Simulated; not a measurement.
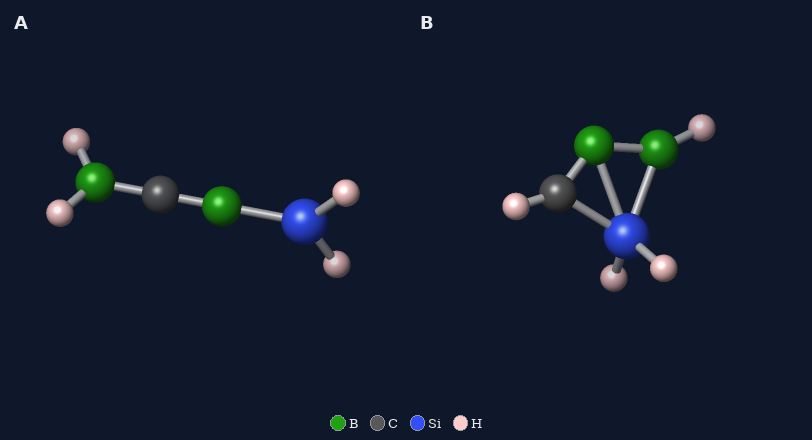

2 stationary structures of one formula. Geometries: PBE0-D4/def2-TZVP. Electronic energies: RHF-CCSD(T) (frozen core)/def2-TZVPP, without zero-point energy. No frequency run is at hand to confirm each as a minimum. Each is one conformer, not always the lowest.

> Which structure is the most stable?

B is lowest (Cs); A lies 1.168 eV above it.

Give E(B) − E(A) in eV at these levels too: PBE0-D4/def2-TZVP; r2SCAN-D4/def2-TZVPP; ωB97M-V/def2-TZVPP; PBE0-D4/def2-TZVPP; PBE-D4/def2-TZVPP; RHF-CCSD(T) (frozen core)/def2-TZVPP; B3LYP-D4/def2-TZVPP.

| level | E(B) − E(A) (eV) |
| --- | --- |
| PBE0-D4/def2-TZVP | −1.246 |
| r2SCAN-D4/def2-TZVPP | −1.099 |
| ωB97M-V/def2-TZVPP | −1.296 |
| PBE0-D4/def2-TZVPP | −1.251 |
| PBE-D4/def2-TZVPP | −0.996 |
| RHF-CCSD(T) (frozen core)/def2-TZVPP | −1.168 |
| B3LYP-D4/def2-TZVPP | −0.839 |

Time and hardware: 14 timed runs behind this (inputs of 8 atoms) took 1.8 to 38 s of wall time each (median 3.4 s), on 2 threads of Arm Neoverse V2. The hosts were shared with other jobs. The program was a development build.
